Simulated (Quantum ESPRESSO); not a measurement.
# Electron bands of Bi

A single layer of Bi with a hexagonal cell, 1.7 Å from its lowest to its highest nuclei, a = 4.360 Å in the plane. These bands were computed with PBE in Quantum ESPRESSO (a plane-wave cutoff of 1034 eV). Dots are the computed points. Zero is the top of the valence band.

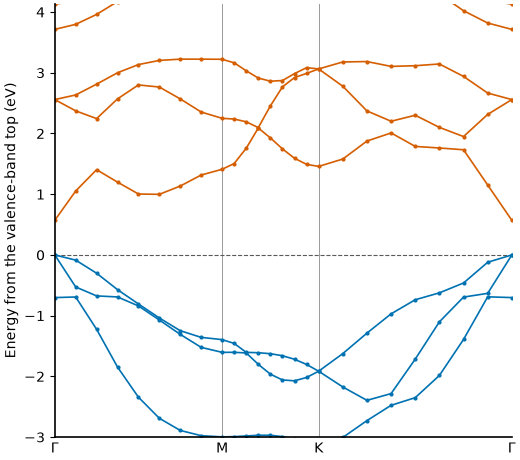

Both band edges lie at Γ on this path. The smallest gap on the path, 0.57 eV, is a vertical one to within 0.01 eV. Spin–orbit coupling is left out.

```
point  highest filled (eV)  lowest empty (eV)  difference (eV)
    Γ                 0.00               0.57             0.57
    M                −1.39               1.41             2.81
    K                −1.92               1.46             3.37
```

Measured cost of this study's runs, whether or not they are used above (Quantum ESPRESSO's pw.x, PBE, Bi, 2 atoms, cutoff 76 Ry), all on 4 MPI ranks of Arm Neoverse V1, shared host:

| run | k-mesh | wall time |
| --- | --- | --- |
| SCF | 9×9×1 | 29 s |
| bands at fixed density | – | 17 s |

Each time is that of one step. Some steps read the files of earlier runs, which need not all be listed here.

[This study's Quantum ESPRESSO runs used version 7.5.]
